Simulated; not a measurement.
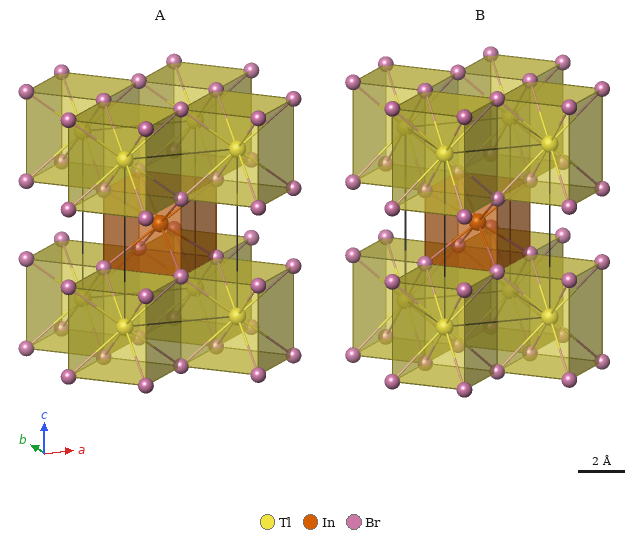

Two geometries of crystalline TlInBr$_{4}$ (built on the NaHoF4-123 type type), drawn at one scale. One is the start of a relaxation, the other its converged end. A polyhedral model of the cell of the calculation, seen slightly off an axis.

Method: DFT, PBEsol, plane waves, PAW. (plane-wave cutoff 420 eV; k-point mesh 4 × 4 × 4; occupations fermi dirac; smearing width 0.03 eV; no spin polarisation; cell and atoms relaxed; force threshold 0.01 eV/Å; at most 120 steps)

Question: Which geometry has the lower energy?

Answer: Structure B is the relaxed one. The largest moves relative to the cell, 0.16 Å, are those of Br atoms. In and Tl stay in place. The drawn cell changes as follows: a = b 5.238 → 4.885 Å (−6.7 %), c 7.539 → 7.800 Å (+3.5 %); the volume changes by −10.0 %. Near-neighbour distances that change, for instance: Br–In 3.153 → 2.949 Å, Br–Tl 3.304 → 3.319 Å. The space group stays P4/mmm (No. 123). The energy falls by 0.471 eV per cell of the calculation in 6 accepted moves (7 points after the start). Largest force component: 0.42 eV/Å at the start, 0.00046 eV/Å at the end. Pressure: −3.20 GPa at the start and 0.00 GPa at the end. The SCF was repeated once at an unchanged geometry on a basis and grid sized afresh for the cell, which shifted the energy by 2.7 meV per cell of the calculation at most. Cost: 22 s on 2 threads of Arm Neoverse V2, with other jobs on the host, peak memory 0.51 GiB.
